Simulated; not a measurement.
**Ti3PdO: one candidate structure**

Where does Ti3PdO go from the start given, cubic perovskite type (Pm-3m, No. 221)?

Program: an electronic-structure code. Level of theory: DFT PBE, scalar-relativistic, plane waves, PAW. These are calculated values, not measurements.

**1. The system as given**

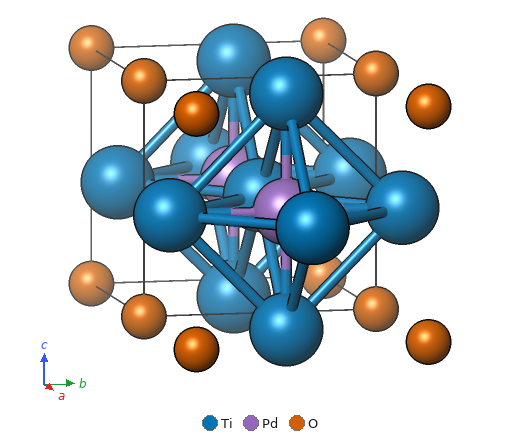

The starting structure, seen slightly off an axis (titanium blue, palladium purple, oxygen orange). 2×1×1 cells are drawn. Atoms on the faces are drawn again on the opposite ones.

Coordinates:

```
CELL_PARAMETERS angstrom
4.05988 0.00000 0.00000
0.00000 4.05988 0.00000
0.00000 0.00000 4.05988
ATOMIC_POSITIONS crystal
Ti 0.00000 0.50000 0.50000
Ti 0.50000 0.00000 0.50000
Ti 0.50000 0.50000 0.00000
Pd 0.50000 0.50000 0.50000
O 0.00000 0.00000 0.00000
```

**2. Quick check of gap, pressure and forces**

Contents of input.yaml:

```yaml
crystal:
  lattice:
    - [4.059883731, 0.0, 0.0]
    - [0.0, 4.059883731, 0.0]
    - [0.0, 0.0, 4.059883731]
  atoms:
    - { symbol: Ti, position: [0.0, 0.5, 0.5], spin: 1.0 }
    - { symbol: Ti, position: [0.5, 0.0, 0.5], spin: 1.0 }
    - { symbol: Ti, position: [0.5, 0.5, 0.0], spin: 1.0 }
    - { symbol: Pd, position: [0.5, 0.5, 0.5] }
    - { symbol: O, position: [0.0, 0.0, 0.0] }
basis:
  ecutwfc: 420
kpoints:
  mp_grid: { grid: [4, 4, 4] }
hamiltonian:
  xc: pbe
scf:
  occupations: { method: gaussian, width: 0.1 }
  lower_state_search: "off"
output:
  forces: true
  stress: true
  eigenvalues: true
  populations: true
magnetization:
  spin_polarized: true
```

Started as:

```console
$ dft run input.yaml --threads 1 --pin off --max-ram 2560MiB --backend cpu --events-out ev --progress --plain --runs-dir out
```

The program printed, shortened:

```text
Warning: RAYON_NUM_THREADS=1 ignored (pool sized by the plan → 1); use --threads N
[...]
Pseudopotentials: kind: paw
Pseudopotential: Ti, paw, valence charge 12, recommended cutoff 420 eV (normal), Ti.paw
Pseudopotential: Pd, paw, valence charge 18, recommended cutoff 420 eV (normal), Pd.paw
Pseudopotential: O, paw, valence charge 6, recommended cutoff 420 eV (normal), O.paw
Functional definition: PBE
[...]
Crystal: 5 atoms, lattice volume = 66.918 Å³
Basis set: ecut = 420 eV, 1357 PW (Γ), exchange–correlation on 60×60×60 points (8 copies of the dense FFT grid, shifted against one another)
Bands: 38, of which v1, the nominal top of the filled ones, is band 30 counted from 1 (29 counted from 0)
Symmetry: 48 space group operations
[...]
  atom   1  Ti     0.00000000    -0.00000000    -0.00000000
  atom   2  Ti     0.00000000    -0.00000000    -0.00000000
  atom   3  Ti     0.00000000    -0.00000000     0.00000000
  atom   4  Pd     0.00000000    -0.00000000     0.00000000
  atom   5  O     -0.00000000     0.00000000    -0.00000000
[...]
--- Stress (GPa, compression-positive) ---
       95.819569       0.000000      -0.000000
        0.000000      95.819569       0.000000
        0.000000       0.000000      95.819569
  P = ⅓ Tr σ = 95.8196 GPa (958.196 kbar)
--- Band table (eV; the first three rows and the last of 20) ---
[...]
--- Löwdin populations: 5 sites ---
  site symbol       q [e]    m [muB]
     0     Ti     11.9862     0.2266
     1     Ti     11.9862     0.2266
     2     Ti     11.9862     0.2266
     3     Pd     16.6821     0.0024
     4      O      6.7727     0.0376
  spilling = 0.009777 (of n_electrons = 60.000000)
```

Wall time 7.4 s (1 thread of Arm Neoverse V1, shared host); peak memory 0.35 GiB.

Site by site:

| atom | moment in the atom's sphere (μB) | Löwdin electrons |
| --- | --- | --- |
| Ti1 | 0.13 | 11.99 |
| Ti2 | 0.13 | 11.99 |
| Ti3 | 0.13 | 11.99 |
| Pd4 | 0.00 | 16.68 |
| O5 | 0.04 | 6.77 |

The Löwdin counts miss 0.59 of the 60 electrons, which the atomic orbitals do not span, so they are no charges.

Read-out: pressure 95.8 GPa, largest force 0.00 eV/Å, gap on this mesh none (metal). Stress or forces are large, so a loose relaxation on a coarse mesh comes first.

**3. Rough relaxation on the coarse mesh**

Changes to input.yaml since step 2:

```diff
@@ -6,5 +6,5 @@
   atoms:
-    - { symbol: Ti, position: [0.0, 0.5, 0.5], spin: 1.0 }
-    - { symbol: Ti, position: [0.5, 0.0, 0.5], spin: 1.0 }
-    - { symbol: Ti, position: [0.5, 0.5, 0.0], spin: 1.0 }
+    - { symbol: Ti, position: [0.0, 0.5, 0.5], spin: 0.15 }
+    - { symbol: Ti, position: [0.5, 0.0, 0.5], spin: 0.15 }
+    - { symbol: Ti, position: [0.5, 0.5, 0.0], spin: 0.15 }
     - { symbol: Pd, position: [0.5, 0.5, 0.5] }
@@ -27 +27,6 @@
   spin_polarized: true
+relax:
+  adjacent_minimum: "off"
+  f_tol: 0.04
+  max_steps: 70
+  cell: { stress_tol: 0.4 }
```

Started as:

```console
$ dft run input.yaml --threads 1 --pin off --max-ram 2560MiB --backend cpu --events-out ev --progress --plain --runs-dir out
```

The program printed:

```text
Warning: RAYON_NUM_THREADS=1 ignored (pool sized by the plan → 1); use --threads N
Engine: dft, aarch64-unknown-linux-gnu
[... 5 set-up lines as earlier in the session ...]
  parameter kappa = 0.804
  parameter beta = 0.06672455060314922
  exchange = pbe_x(kappa = kappa, mu = beta*pi^2/3)
  correlation = pbe_c(beta = beta)
Crystal: 5 atoms, lattice volume = 66.918 Å³
Basis set: ecut = 420 eV, 1357 PW (Γ), exchange–correlation on 60×60×60 points (8 copies of the dense FFT grid, shifted against one another)
Bands: 37, of which v1, the nominal top of the filled ones, is band 30 counted from 1 (29 counted from 0)
[... 1 set-up line as earlier in the session ...]
Space group: Pm-3m (ITA 221), of the structure as read, at distance tolerance 4.1e-5 Å
Magnetic group: BNS 221.92 (UNI 1594), of the structure as read, at distance tolerance 4.1e-5 Å
k-points: 10 of 64
Non-local potential: Ti, projectors of the file, l = 0: 3, l = 1: 2, l = 2: 3, l = 3: 1
Non-local potential: Pd, projectors of the file, l = 0: 2, l = 1: 2, l = 2: 2, l = 3: 1
Non-local potential: O, projectors of the file, l = 0: 2, l = 1: 2, l = 2: 1
PAW form: soft (Blöchl's): semilocal exchange-correlation on the pseudo side does not see the compensation charge
PAW one-centre angular grid: Ti, 590 points (default); XC on 64 Gauss nodes
PAW one-centre angular grid: Pd, 590 points (default); XC on 64 Gauss nodes
PAW one-centre angular grid: O, 110 points (default); XC on 64 Gauss nodes
Initial density: superposition of atomic densities (chi_scale 0.1, normalization cell, long waves kept (reshape's long-wave potential 0.02 eV rms))
Starting moments: Σ|m| = 0.45 μB on 3 of 5 sites
Initial wavefunctions: pseudopotential atomic-orbital guess
Functional: x = pbe(κ = 0.804, μ = 0.2195149727645171), c = pbe(β = 0.06672455060314922)
SCF iter   1: F=—  HF=-15039.616512 eV  |F-HF|=—  |Δ(HF+E_count)|=         —  Δρ=1.95e-1 (↑1.90e-1 ↓1.95e-1)  dr2=1.43e2  dr2_m=2.69e-2  M=0.075 μB ∫|m|=0.142 μB  β_m=0.30  ethr=3.10e-3  ⟨swp⟩=4.8  Hψ=2461  notcnv=0
preconditioner: auto → Kerker (q_TF=auto, 2.679 Å⁻¹)  [metal: Δε(μ)=0.023 eV  Ē_g=5.546 eV  σ=0.100 eV  W_gap=0.13  n_scr=18 (ndim 8)  ℏωp=24.0 eV  f_vac=0.000  D(μ)=2.26/eV (n_scr^D=18)]
spin=Collinear: Kerker preconditioning applied to the charge; magnetization (m = ρ↑ − ρ↓) channel mixes plain (no charge-response kernel on spin).
SCF iter   2: F=—  HF=-15024.887596 eV  |F-HF|=—  |Δ(HF+E_count)|=    1.47e1  Δρ=4.60e-2 (↑4.60e-2 ↓4.37e-2)  dr2=3.22e0  dr2_m=3.83e-3  M=0.344 μB ∫|m|=0.345 μB  β_m=0.30  ethr=3.10e-3  ⟨swp⟩=4.2  Hψ=2385  notcnv=0  defer=23
SCF iter   3: F=—  HF=-15024.492888 eV  |F-HF|=—  |Δ(HF+E_count)|=   3.95e-1  Δρ=2.21e-2 (↑2.21e-2 ↓2.11e-2)  dr2=8.44e-1  dr2_m=2.81e-3  M=0.288 μB ∫|m|=0.289 μB  β_m=0.30  ethr=3.10e-3  ⟨swp⟩=2.1  Hψ=1301  notcnv=0  defer=22
SCF iter   4: F=—  HF=-15024.398798 eV  |F-HF|=—  |Δ(HF+E_count)|=   9.41e-2  Δρ=1.09e-2 (↑1.09e-2 ↓1.05e-2)  dr2=4.00e-1  dr2_m=1.46e-3  M=0.293 μB ∫|m|=0.294 μB  β_m=1.00  ethr=1.41e-3  ⟨swp⟩=2.5  Hψ=1218  notcnv=0  defer=22
SCF iter   5: F=—  HF=-15024.345606 eV  |F-HF|=—  |Δ(HF+E_count)|=   5.32e-2  Δρ=4.79e-3 (↑4.79e-3 ↓4.13e-3)  dr2=7.03e-2  dr2_m=5.00e-4  M=0.348 μB ∫|m|=0.348 μB  β_m=1.00  ethr=6.67e-4  ⟨swp⟩=2.5  Hψ=1157  notcnv=0  defer=22
SCF iter   6: F=—  HF=-15024.330746 eV  |F-HF|=—  |Δ(HF+E_count)|=   1.49e-2  Δρ=2.69e-3 (↑2.69e-3 ↓2.34e-3)  dr2=9.05e-3  dr2_m=4.86e-4  M=0.407 μB ∫|m|=0.408 μB  β_m=1.00  ethr=1.17e-4  ⟨swp⟩=2.1  Hψ=1185  notcnv=0  defer=22
SCF iter   7: F=—  HF=-15024.332204 eV  |F-HF|=—  |Δ(HF+E_count)|=   1.46e-3  Δρ=1.70e-3 (↑1.70e-3 ↓1.65e-3)  dr2=2.51e-3  dr2_m=4.81e-4  M=0.468 μB ∫|m|=0.468 μB  β_m=1.00  ethr=1.51e-5  ⟨swp⟩=2.7  Hψ=1253  notcnv=0  defer=22
SCF iter   8: F=—  HF=-15024.333934 eV  |F-HF|=—  |Δ(HF+E_count)|=   1.73e-3  Δρ=1.08e-3 (↑7.68e-4 ↓1.08e-3)  dr2=2.87e-4  dr2_m=4.33e-4  M=0.525 μB ∫|m|=0.525 μB  β_m=1.00  ethr=4.19e-6  ⟨swp⟩=2.0  Hψ=1236  notcnv=0  defer=22
SCF iter   9: F=—  HF=-15024.334513 eV  |F-HF|=—  |Δ(HF+E_count)|=   5.79e-4  Δρ=7.76e-4 (↑7.76e-4 ↓7.04e-4)  dr2=4.83e-5  dr2_m=3.21e-4  M=0.572 μB ∫|m|=0.573 μB  β_m=1.00  ethr=4.79e-7  ⟨swp⟩=2.0  Hψ=1284  notcnv=0  defer=22
SCF iter  10: F=—  HF=-15024.335086 eV  |F-HF|=—  |Δ(HF+E_count)|=   5.73e-4  Δρ=6.10e-4 (↑6.10e-4 ↓5.79e-4)  dr2=1.88e-5  dr2_m=2.10e-4  M=0.611 μB ∫|m|=0.612 μB  β_m=1.00  ethr=8.04e-8  ⟨swp⟩=2.2  Hψ=1278  notcnv=0  defer=22
SCF iter  11: F=—  HF=-15024.335585 eV  |F-HF|=—  |Δ(HF+E_count)|=   4.98e-4  Δρ=4.63e-4 (↑4.63e-4 ↓4.46e-4)  dr2=1.27e-5  dr2_m=1.25e-4  M=0.639 μB ∫|m|=0.641 μB  β_m=1.00  ethr=3.13e-8  ⟨swp⟩=2.4  Hψ=1326  notcnv=0  defer=22
SCF iter  12: F=—  HF=-15024.335972 eV  |F-HF|=—  |Δ(HF+E_count)|=   3.87e-4  Δρ=3.60e-4 (↑3.50e-4 ↓3.60e-4)  dr2=2.13e-5  dr2_m=7.38e-5  M=0.661 μB ∫|m|=0.663 μB  β_m=1.00  ethr=2.12e-8  ⟨swp⟩=2.2  Hψ=1339  notcnv=0  defer=22
SCF iter  13: F=—  HF=-15024.336266 eV  |F-HF|=—  |Δ(HF+E_count)|=   2.94e-4  Δρ=2.64e-4 (↑2.61e-4 ↓2.64e-4)  dr2=8.15e-6  dr2_m=4.09e-5  M=0.677 μB ∫|m|=0.679 μB  β_m=0.30  ethr=2.12e-8  ⟨swp⟩=2.0  Hψ=1273  notcnv=0  defer=22
Mixer restart at iter 13: flushing history
spin-set hold released at iteration 13 (site moments contracting): the magnetisation degrees of freedom join the quasi-Newton model from the next iteration; the mixer history was flushed
SCF iter  14: F=—  HF=-15024.336509 eV  |F-HF|=—  |Δ(HF+E_count)|=   2.44e-4  Δρ=2.93e-4 (↑2.92e-4 ↓2.93e-4)  dr2=1.15e-6  dr2_m=5.21e-5  M=0.684 μB ∫|m|=0.685 μB  β_m=0.56  ethr=1.36e-8  ⟨swp⟩=2.0  Hψ=1181  notcnv=0  defer=22
SCF iter  15: F=—  HF=-15024.336885 eV  |F-HF|=—  |Δ(HF+E_count)|=   3.75e-4  Δρ=2.82e-4 (↑2.82e-4 ↓2.71e-4)  dr2=4.95e-5  dr2_m=3.71e-5  M=0.708 μB ∫|m|=0.710 μB  β_m=0.74  ethr=1.92e-9  ⟨swp⟩=3.3  Hψ=1519  notcnv=0  defer=22
SCF iter  16: F=—  HF=-15024.336663 eV  |F-HF|=—  |Δ(HF+E_count)|=   2.22e-4  Δρ=1.72e-4 (↑1.69e-4 ↓1.72e-4)  dr2=3.64e-5  dr2_m=9.42e-6  M=0.717 μB ∫|m|=0.720 μB  β_m=0.79  ethr=1.92e-9  ⟨swp⟩=3.1  Hψ=1730  notcnv=0  defer=22
SCF iter  17: F=—  HF=-15024.336672 eV  |F-HF|=—  |Δ(HF+E_count)|=   9.24e-6  Δρ=4.83e-5 (↑4.77e-5 ↓4.83e-5)  dr2=8.84e-7  dr2_m=1.18e-6  M=0.723 μB ∫|m|=0.725 μB  β_m=0.90  ethr=1.92e-9  ⟨swp⟩=3.0  Hψ=1404  notcnv=0  defer=22
iter 18 did not close the SCF: its close was put off for a magnetic moment that had not settled (scf_convergence_deferred on its scf_iter line)
SCF iter  18: F=-15024.336674 eV  HF=-15024.336674 eV  |F-HF|=5.14e-8  |Δ(HF+E_count)|=   2.29e-6  Δρ=8.20e-6 (↑8.09e-6 ↓8.20e-6)  dr2=3.66e-9  dr2_m=3.95e-8  M=0.726 μB ∫|m|=0.728 μB  β_m=0.95  ethr=1.67e-10  ⟨swp⟩=7.8  Hψ=3382  notcnv=0
iter 19 did not close the SCF: its close was put off for a magnetic moment that had not settled (scf_convergence_deferred on its scf_iter line)
SCF iter  19: F=-15024.336674 eV  HF=-15024.336674 eV  |F-HF|=7.28e-12  |Δ(HF+E_count)|=   1.20e-7  Δρ=1.06e-6 (↑8.33e-7 ↓1.06e-6)  dr2=6.60e-10  dr2_m=4.24e-10  M=0.727 μB ∫|m|=0.729 μB  β_m=0.97  ethr=6.10e-12  ⟨swp⟩=1.0  Hψ=2307  notcnv=0
SCF iter  20: F=-15024.336674 eV  HF=-15024.336674 eV  |F-HF|=4.89e-10  |Δ(HF+E_count)|=   1.04e-9  Δρ=5.43e-7 (↑5.18e-7 ↓5.43e-7)  dr2=5.56e-10  dr2_m=4.92e-11  M=0.727 μB ∫|m|=0.729 μB  ethr=1.10e-12  ⟨swp⟩=1.0  Hψ=2155  notcnv=0
SCF 1 converged in 20 iterations: F = -15024.336674 eV  dr2 = 5.56e-10
relax step   1: F+E_penalty+E_count = -15024.33667442 eV  Δ(F+E_penalty+E_count) = +0.000e0 eV  max|allowed force component| = 9.727e-28 eV/Å  Δτ_max = 0.0000 Å  P = +95.820 GPa  Ω = 66.918 Å³  (20 SCF iters, dr2 threshold 1.00e-7 eV, accepted)
[... from here on, the SCF cycles and remarks between the steps are left out ...]
relax step   2: F+E_penalty+E_count = -15028.87183010 eV  Δ(F+E_penalty+E_count) = -4.535e0 eV  max|allowed force component| = 2.591e-29 eV/Å  Δτ_max = 0.0000 Å  P = +50.518 GPa  Ω = 77.189 Å³  energy of the carried Pulay correction = -1.995e-2 eV  (12 SCF iters, dr2 threshold 5.00e-7 eV, accepted)
relax step   3: F+E_penalty+E_count = -15031.29341773 eV  Δ(F+E_penalty+E_count) = -2.422e0 eV  max|allowed force component| = 3.883e-29 eV/Å  Δτ_max = 0.0000 Å  P = +21.049 GPa  Ω = 88.462 Å³  energy of the carried Pulay correction = -3.884e-2 eV  (11 SCF iters, dr2 threshold 5.00e-7 eV, accepted)
relax step   4: F+E_penalty+E_count = -15032.01371407 eV  Δ(F+E_penalty+E_count) = -7.203e-1 eV  max|allowed force component| = 1.628e-29 eV/Å  Δτ_max = 0.0000 Å  P = +2.782 GPa  Ω = 98.728 Å³  energy of the carried Pulay correction = -5.384e-2 eV  (12 SCF iters, dr2 threshold 5.00e-7 eV, accepted)
relax step   5: F+E_penalty+E_count = -15032.02715919 eV  Δ(F+E_penalty+E_count) = -1.345e-2 eV  max|allowed force component| = 1.529e-29 eV/Å  Δτ_max = 0.0000 Å  P = +0.099 GPa  Ω = 100.503 Å³  energy of the carried Pulay correction = -5.626e-2 eV  (9 SCF iters, dr2 threshold 5.00e-7 eV, accepted)
relax step   6: F+E_penalty+E_count = -15032.49302943 eV  Δ(F+E_penalty+E_count) = -4.659e-1 eV  max|allowed force component| = 1.943e-29 eV/Å  Δτ_max = 0.0000 Å  P = +6.474 GPa  Ω = 100.503 Å³  stress off target by 6.47e0 GPa  SCF on the basis re-selected at this cell (its energy is not comparable with the rows above)  (10 SCF iters)
relax step   7: F+E_penalty+E_count = -15032.60848687 eV  Δ(F+E_penalty+E_count) = -1.155e-1 eV  max|allowed force component| = 1.622e-29 eV/Å  Δτ_max = 0.0000 Å  P = +2.400 GPa  Ω = 104.929 Å³  energy of the carried Pulay correction = -4.995e-3 eV  (10 SCF iters, dr2 threshold 5.00e-7 eV, accepted)
relax step   8: F+E_penalty+E_count = -15032.62682536 eV  Δ(F+E_penalty+E_count) = -1.834e-2 eV  max|allowed force component| = 1.035e-29 eV/Å  Δτ_max = 0.0000 Å  P = +0.088 GPa  Ω = 107.968 Å³  energy of the carried Pulay correction = -9.703e-3 eV  (9 SCF iters, dr2 threshold 5.00e-7 eV, accepted)
relax step   9: F+E_penalty+E_count = -15032.63577724 eV  Δ(F+E_penalty+E_count) = -8.952e-3 eV  max|allowed force component| = 1.158e-29 eV/Å  Δτ_max = 0.0000 Å  P = +0.059 GPa  Ω = 107.968 Å³  stress off target by 5.89e-2 GPa  SCF on the basis re-selected at this cell (its energy is not comparable with the rows above)  (7 SCF iters)
basis re-selected at this cell: Δ(F+E_penalty+E_count) = -8.952e-3 eV, ΔP = -0.029 GPa vs the last step (what re-selecting the basis moved, of the pressure what is left beyond the Pulay correction that the steps carried, after the strain that the cell walked since its last selection, with what the two solves' SCF thresholds leave and, on support functions, any second-order correction that the steps lacked; it is no measure of the basis error at this ecutwfc). This SCF's stress stands 5.89e-2 GPa from its target on what of the cell is left free (relax.cell.stress_tol is 4.00e-1 GPa) and its largest allowed force component is 1.16e-29 eV/Å (relax.f_tol is 4.00e-2 eV/Å): within both
SCF converged after 7 iterations
Magnetization: 3.0741 μB (31.5370 up, 28.4630 down)
Absolute magnetization: 3.1153 μB (∫|ρ↑−ρ↓|, with the PAW one-centre terms)
Spin contamination: 0.0206 ħ² per cell (⟨S²⟩ above its minimum at these occupations)
Per-site moments (μB) at R_I (Å): [(0.681540209856913, 0.982106782677837), (0.681540209856914, 0.982106782677837), (0.6815402098569131, 0.982106782677837), (-0.018284097973841378, 0.982106782677837), (0.06222509980134794, 1.3889087317616031)]
Free energy (F): -15032.635777 eV
Harris-Foulkes:  -15032.635777 eV  (|F-HF|=4.00e-11)
Internal energy: -15032.607657 eV  (E = F + TS)
E sigma→0 (E₀):  -15032.621717 eV
Entropy (-TS):   -0.028120 eV (-5.624 meV/atom)
Fermi energy:    8.707725 eV
--- Per-component energies (eV) ---
  E_band       = -1026.110329
  E_kinetic    = 1493.772280
  E_local      = -7227.719955  (includes V_loc(G=0)·N_el)
  E_nonlocal   = 290.519664
  E_hartree    = 2979.447795
  E_xc         = -529.813247
  E_vxc        = -664.591681  (∫ρ·V_xc dr)
  E_paw        = -7049.710038  (= ΣΔE_a)
  E_vpaw       = -876.988614  (= ΣTr[D̂ρ^β])
  E_aug_tail   = 0.002793  (compensation charges beyond the density's cutoff)
  E_ewald      = -4989.106949
  E_smearing   = -0.028120  (= −TS)
  E_closure    = 0.000000  (closes the sum)
  Σ components = -15032.635777   (vs F -15032.635777, Δ=0.00e0)
--- Forces (eV/Å), atoms counted from 1 ---
  atom   1  Ti     0.00000000    -0.00000000     0.00000000
  atom   2  Ti     0.00000000    -0.00000000     0.00000000
  atom   3  Ti     0.00000000     0.00000000     0.00000000
  atom   4  Pd    -0.00000000     0.00000000     0.00000000
  atom   5  O     -0.00000000     0.00000000     0.00000000
  max |Σ_I F_I| component: 1.05e-29 eV/Å
--- Stress (GPa, compression-positive) ---
        0.058879       0.000000      -0.000000
        0.000000       0.058879       0.000000
       -0.000000       0.000000       0.058879
  P = ⅓ Tr σ = 0.0589 GPa (0.589 kbar)
--- Band table (eV; the first three rows and the last of 20) ---
  k-point 0 ↑: bands = ["-77.7035", "-49.2033", "-49.1869", "-49.1869", "-43.4558", "-43.4558", "-43.4558", "-25.5185", "-25.5185", "-25.5185", "-25.4946", "-25.4946", "-25.4946", "-25.3123", "-25.3123", "-25.3123", "-7.2491", "2.8059", "2.8059", "3.1693", "3.1693", "3.1693", "3.2186", "6.9969", "6.9969", "6.9969", "7.2350", "7.5300", "7.5300", "9.2696", "9.2696", "9.2696", "9.7607", "9.7617", "9.7617", "9.7617", "10.2247"]
[... 3 lines left out ...]
--- Relaxed structure (7 steps of the walk, 7 accepted, 2 SCFs on fresh bases) ---
  F+E_penalty+E_count = -15032.63577724 eV   max|allowed force component| = 1.158e-29 eV/Å   (the final SCF, on the basis selected at the relaxed cell)
  cell:  # Å, volume = 107.9678 Å³
    - [4.761729855407695, 9.637674430037791e-33, -3.9802552184002877e-33]
    - [9.380883770786159e-33, 4.761729855407695, -1.7975346147614202e-33]
    - [-4.750627196155181e-33, -1.5407439555097887e-33, 4.761729855407695]
  atoms:
    - { symbol: Ti, position: [5.597690685138107e-34, 0.5, 0.5] }
    - { symbol: Ti, position: [0.5, 1.8975222661454826e-34, 0.5] }
    - { symbol: Ti, position: [0.5, 0.5, -3.2257878524541997e-34] }
    - { symbol: Pd, position: [0.5, 0.5, 0.5] }
    - { symbol: O, position: [1.012011875264182e-34, 1.2650148441023469e-34, 2.5300296882189937e-35] }
--- Löwdin populations: 5 sites ---
  site symbol       q [e]    m [muB]
     0     Ti     11.7607     1.0085
     1     Ti     11.7607     1.0085
     2     Ti     11.7607     1.0085
     3     Pd     17.0240    -0.0272
     4      O      6.7985     0.0450
  spilling = 0.014924 (of n_electrons = 60.000000)
```

Wall time 52 s (1 thread of Arm Neoverse V1, shared host); peak memory 0.41 GiB.

Relaxation path:

```
step  E - E(step 1) (eV/cell)  largest force component (eV/Å)  pressure (GPa)  volume (Å³)
   1                   0.0000                          0.0000           95.82        66.92
   2                  -4.5352                          0.0000           50.52        77.19
   3                  -6.9567                          0.0000           21.05        88.46
   4                  -7.6770                          0.0000            2.78        98.73
   5                  -7.6905                          0.0000            0.10       100.50
   6                  -8.1564                          0.0000            6.47       100.50
   7                  -8.2718                          0.0000            2.40       104.93
   8                  -8.2902                          0.0000            0.09       107.97
   9                  -8.2991                          0.0000            0.06       107.97
```

Step 1 is the start. Steps 6, 9 each repeat the geometry before them on a plane-wave basis chosen anew, so the energy can jump there without any move.

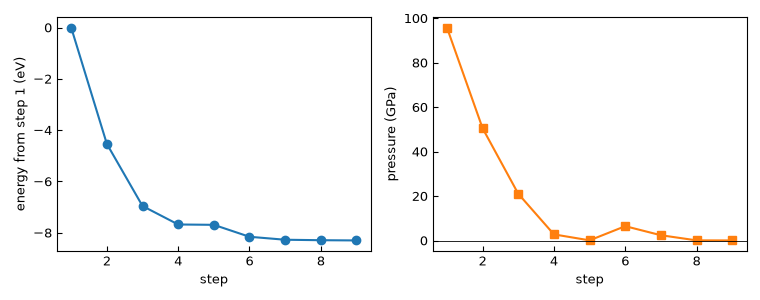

Energy and pressure along the relaxation.

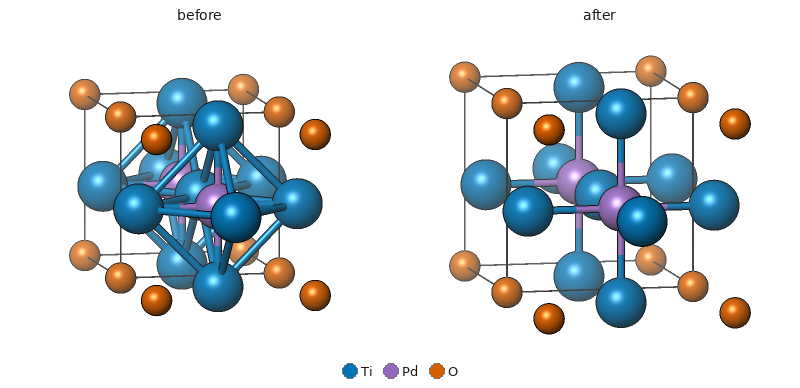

The structure before (left) and after (right) the relaxation, drawn at the same scale.

|  | before | after | change |
| --- | --- | --- | --- |
| a (Å) | 4.060 | 4.762 | +17.3 % |
| b (Å) | 4.060 | 4.762 | +17.3 % |
| c (Å) | 4.060 | 4.762 | +17.3 % |
| volume (Å³/atom) | 13.38 | 21.59 | +61.3 % |
| shortest distance (Å) | 2.030 | 2.381 | +17.3 % |
| space group (0.01 Å) | Pm-3m | Pm-3m | same |

The run keeps the 48 symmetry operations of the start, so it could not have lowered the symmetry.

Site by site:

| atom | moment in the atom's sphere (μB) | Löwdin electrons |
| --- | --- | --- |
| Ti1 | 0.68 | 11.76 |
| Ti2 | 0.68 | 11.76 |
| Ti3 | 0.68 | 11.76 |
| Pd4 | -0.02 | 17.02 |
| O5 | 0.06 | 6.80 |

The Löwdin counts miss 0.90 of the 60 electrons, which the atomic orbitals do not span, so they are no charges.

(Part 1 of 3 ends here.)
